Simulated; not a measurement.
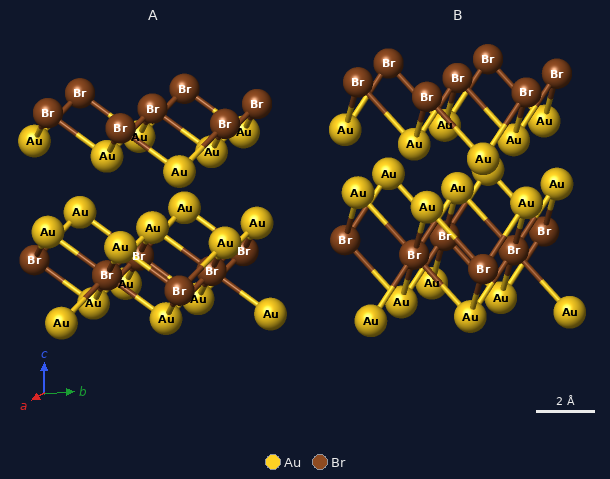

Two geometries of solid Au$_{2}$Br (built on the cadmium chloride_166 type) (coarse preliminary run), drawn at one scale. One is the start of a relaxation, the other its converged end. Style: ball-and-stick. Shown: the atoms within 5.8 Å of the atom that moves most (axes of the conventional cell (3 times the calculation's cell)), slightly off an axis. Lengths and directions refer to the drawn axes.

The calculation used DFT PBE, scalar-relativistic, plane waves, PAW. Settings: plane-wave cutoff 420 eV; k-point mesh 6 × 6 × 6; occupations gaussian; smearing width 0.1 eV; no spin polarisation; cell and atoms relaxed; force threshold 0.04 eV/Å; at most 70 steps.

Which one is relaxed?

Structure B is the relaxed one. Case: cadmium chloride type (R-3m, No. 166). The largest moves relative to the cell, 0.58 Å, are those of Au atoms. Br stays in place. Cell: a = b 3.747 → 3.564 Å (−4.9 %), c 16.973 → 18.063 Å (+6.4 %). Volume −3.7 %. Some distances before and after: Au–Br 2.584 → 2.931 Å. Bond angles that change, for instance: Au–Br–Au 87.1° → 105.1°, Br–Au–Br 92.9° → 74.9°, Au–Br–Au 92.9° → 74.9°. The space group stays R-3m (No. 166). Over 7 accepted moves (8 points after the start) the energy falls by 713 meV per atom. Largest force component: 3.1 eV/Å at the start, 0.0016 eV/Å at the end. Pressure: 12.37 GPa at the start and −0.01 GPa at the end. At 1 point the geometry stayed and the basis and grid were re-selected for the new cell (energy shift of 0.2 meV per atom at most each time). The run took 33 s on 1 thread of Arm Neoverse V1, on a shared host, peak memory 0.36 GiB.
